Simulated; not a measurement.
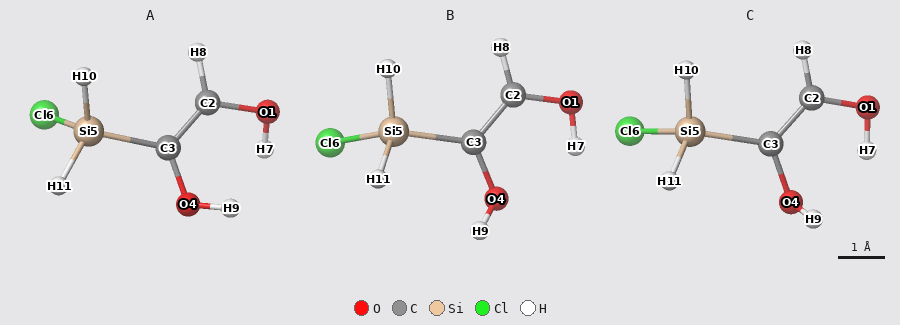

3 geometries from one relaxation of C$_{2}$H$_{5}$ClO$_{2}$Si (coarse preliminary run), in shuffled order. The picture is a ball-and-stick view, seen at a tilt.

The start comes from a force field.

All numbers below come from RKS PBE-D4/def2-SVP. (force threshold 0.03 eV/Å; at most 200 steps)

Q: Order the frames from highest to lowest energy.

A: A, C, B. They are steps 0, 8, 25, at +54.9 kJ/mol, +10.8 kJ/mol relative to the last. The largest move after the best rigid fit is that of H9, 1.23 Å. Largest moves by element: H 1.23 Å, Cl 0.71 Å, O 0.61 Å, C 0.22 Å, Si 0.12 Å. Some distances before and after: C3–O4 1.323 → 1.399 Å, O1–C2 1.403 → 1.347 Å, Si5–Cl6 2.047 → 2.094 Å, C2–H8 1.128 → 1.100 Å. Among the angles between lasting bonds that change: C3–Si5–Cl6 103.7° → 113.1°, C3–O4–H9 114.6° → 109.2°, C3–Si5–H10 113.2° → 108.4°. Among other motions, groups turn about C3–O4 by about 115°, O1–C2 by about 35°, C3–Si5 by about 30°. After 20 accepted moves (25 points after the start) the energy has fallen by 54.9 kJ/mol. The largest force component goes from 2.9 to 0.026 eV/Å. The line search rejected the trial steps at points 6, 9, 17, 18, 21 of the run, counted from 0. The forces were under the threshold at step 22 (counted from 0), but the run went on from there.

Timing: the run behind this (11 atoms in its input) took 38 s (wall time) on 4 threads of Arm Neoverse V1. Launch command: `dft run in.yaml --threads 4 --pin off --events-out ev --progress --plain --max-ram 10444MiB`. The host was shared with other jobs. The program was a development build.
